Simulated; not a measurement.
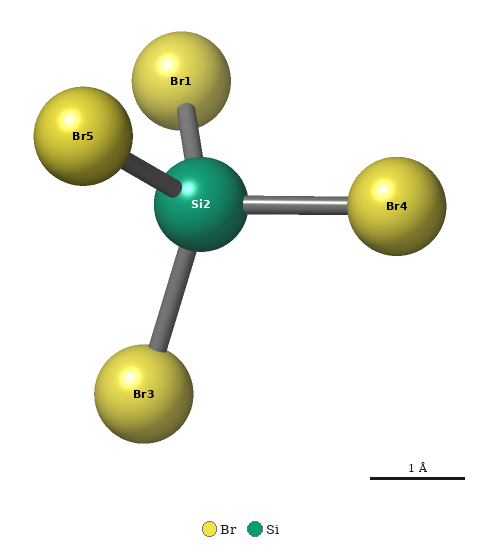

The structure as given in the input (ball-and-stick view, seen at a tilt; atoms are numbered from 1 in the order of the input).

Single-point calculation of SiBr4 (charge +1)

The run: single-point calculation of SiBr4, charge +1, multiplicity 2. Method and program: MP2/6-31G, UHF.

The run did not end well. The geometry is that of the parent species in another charge or spin state. The geometry comes from this level: PBE0-D4/def2-TZVP.

The input:
```yaml
crystal:
  periodic: [false, false, false]
  atoms:
    - {symbol: Br, position_ang: [-1.198810, 0.110360, 1.834030]}
    - {symbol: Si, position_ang: [0.000020, -0.000000, -0.000090]}
    - {symbol: Br, position_ang: [1.838650, -1.129930, 0.395130]}
    - {symbol: Br, position_ang: [-1.155230, -1.008380, -1.569210]}
    - {symbol: Br, position_ang: [0.515360, 2.027940, -0.659870]}
basis:
  gaussian:
    orbitals: 6-31G-spherical.json
total_charge: 1
correlation:
  method: mp2
  frozen_orbitals: {Br: 9, Si: 5}
magnetization:
  spin_polarized: true
  initial_magnetization: 1
```

Launched with:
```bash
dft run molecule.yaml --threads 1 --pin off --max-ram 3480MiB --events-out events.jsonl --progress --plain --runs-dir runs
```

Log:
```
Functional definition: HF
  name "HF"
  exchange = exact_x
  correlation = 0
1192 factors; integrals over basis functions are off by at most 4.4e-4 eV
mean field evaluation 1: about -287806.2631 eV, gradient 1.6e1 eV
mean field evaluation 2: about -287806.2766 eV, gradient 1.6e1 eV
mean field evaluation 4: about -287808.1886 eV, gradient 1.2e0 eV
mean field evaluation 8: about -287808.1929 eV, gradient 5.2e-1 eV
mean field evaluation 16: about -287808.8526 eV, gradient 1.0e0 eV
mean field evaluation 32: about -287808.8574 eV, gradient 1.1e-2 eV
mean field evaluation 64: about -287808.8575 eV, gradient 2.1e-6 eV
mean field evaluation 96: about -287808.8575 eV, gradient 2.3e-3 eV
```

Outcome:

| quantity | value |
| --- | --- |
| outcome | stopped at the time limit |
| hardware | 1 thread of Arm Neoverse V2, 24 GiB of memory available, shared host |
| wall time | 3 min |
| peak memory | 0.78 GiB |

Diagnosis:

The run was cut off by its time limit, so the output is incomplete.
